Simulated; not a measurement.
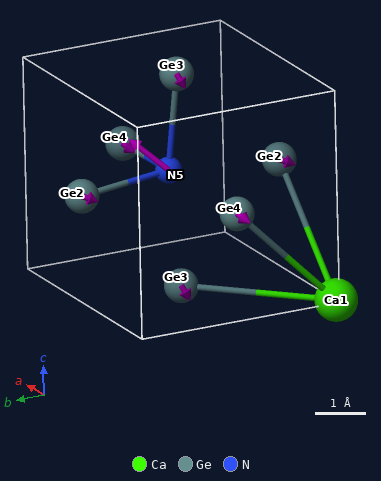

This is a relaxation of solid CaGe3N (a generated structure, set up in R3m) (coarse preliminary run). The starting structure is drawn; purple arrows show the displacements (the part carried along by the change of the cell is left out), at their true length.

Style: ball-and-stick. Shown: the cell of the calculation, from a free direction.

Theory: DFT PBE, scalar-relativistic, plane waves, PAW. Settings: plane-wave cutoff 420 eV; k-point mesh 6 × 6 × 6; occupations gaussian; smearing width 0.1 eV; no spin polarisation; cell and atoms relaxed; force threshold 0.04 eV/Å; at most 70 steps.

Question: Which element moves most?

Answer: Nitrogen: up to 1.02 Å, against 0.37 Å for germanium.

Question: What did the optimiser do to the structure, and how much energy did it gain?

Answer: The energy falls by 417 meV per atom in 11 accepted moves (14 points after the start). Largest force component: 1 eV/Å at the start, 0.0046 eV/Å at the end. Pressure: −0.07 GPa at the start and 0.09 GPa at the end. The line search rejected the trial step at point 8 of the run. At 2 points the geometry stayed and the basis and grid were re-selected for the new cell (energy shift of 5.0 meV per atom at most each time). N5 moves most relative to the cell: 1.02 Å along [1 1 1]. By element the largest moves are N 1.02 Å, Ge 0.37 Å, Ca 0.01 Å. The drawn cell changes as follows: a = b = c 4.562 → 4.686 Å (+2.7 %), α 88.6° → 97.3°, β 88.6° → 97.3°, γ 88.6° → 97.3°; the volume changes by +5.6 %. Some distances before and after: Ca1–N5 3.807 → 2.270 Å, Ca1–Ge2 3.187 → 3.541 Å, Ca1–Ge2 (another image) 3.243 → 2.959 Å, Ge2–N5 2.099 → 1.904 Å. Bond angles that change, for instance: Ca1–Ge3–N5 94.8° → 151.6°, Ge2–N5–Ge3 96.6° → 114.8°, Ca1–Ge3–Ca1 178.2° → 166.1°. The space group stays R3m (No. 160). The run took 2.1 min on 1 thread of Intel(R) Xeon(R) Processor @ 2.70GHz (shared host), peak memory 0.42 GiB.
